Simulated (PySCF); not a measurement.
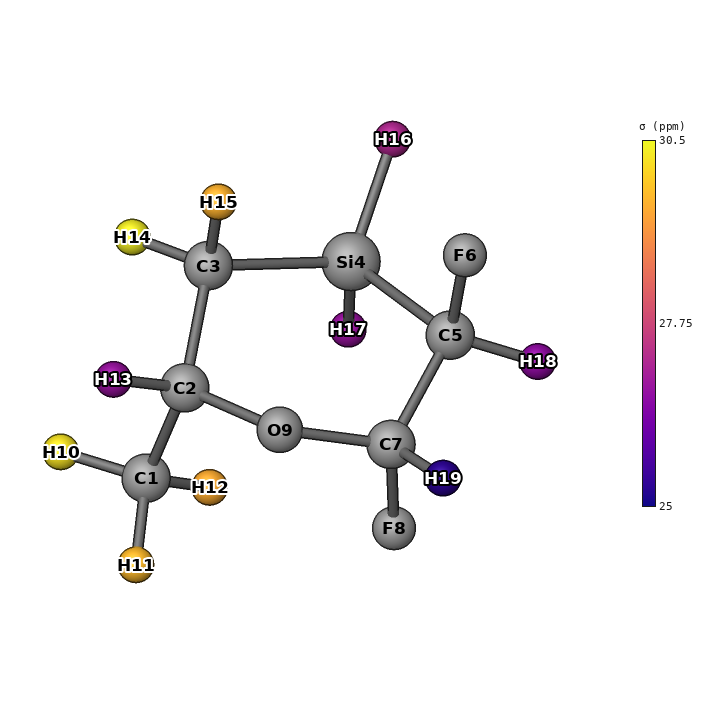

Atoms are coloured by their isotropic NMR shieldings (H only, the others grey). The computed structure is the end point of a PBE0-D3(BJ)/def2-SVP optimisation. No frequency run is at hand to confirm it as a minimum. Level of theory: GIAO PBE0/pcSseg-1 NMR shielding, non-relativistic, IEF-PCM tetrahydrofuran (PySCF 2.14.0).

> Which H atom is the most shielded (lowest chemical shift)?

H14 (30.37 ppm).

> Which H atom is the least shielded (highest chemical shift)?

H19 (25.30 ppm).

> How wide is the range of H shifts?

5.07 ppm.

List the isotropic NMR shieldings of the H atoms.

```tsv
atom	σ (ppm)
H10	30.24
H11	29.67
H12	29.48
H13	26.79
H14	30.37
H15	29.56
H16	27.21
H17	26.79
H18	26.67
H19	25.30
```

The PBE0/pcSseg-1 NMR shielding run behind this (19 atoms in its input) needed 35 s on one thread of Intel Xeon 6975P-C, with a peak memory of 1.2 GiB. The host was shared with other jobs.
